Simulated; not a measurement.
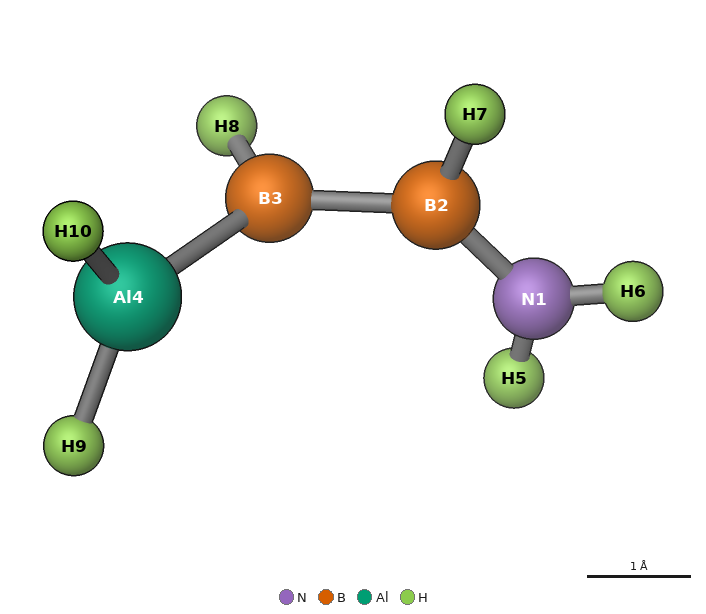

Numbered structure. Computed geometry: PBE0-D4/def2-TZVP optimisation. No frequency run is at hand to confirm it as a minimum.

What are the angles B2–N1–H5, B2–N1–H6, N1–B2–B3, N1–B2–H7, B3–B2–H7, B2–B3–Al4, B2–B3–H8, Al4–B3–H8, B3–Al4–H9, B3–Al4–H10?

```json
{"angle": "B2–N1–H5", "degrees": "123.9"}
{"angle": "B2–N1–H6", "degrees": "122.8"}
{"angle": "N1–B2–B3", "degrees": "131.0"}
{"angle": "N1–B2–H7", "degrees": "116.6"}
{"angle": "B3–B2–H7", "degrees": "112.3"}
{"angle": "B2–B3–Al4", "degrees": "122.3"}
{"angle": "B2–B3–H8", "degrees": "119.1"}
{"angle": "Al4–B3–H8", "degrees": "118.3"}
{"angle": "B3–Al4–H9", "degrees": "119.5"}
{"angle": "B3–Al4–H10", "degrees": "123.0"}
```

The PBE0-D4/def2-TZVP relaxation behind this (10 atoms in its input) took 87 s (wall time) on 2 threads of Intel Xeon Platinum 8259CL. The host was shared, so the time is rough. The program was a development build.
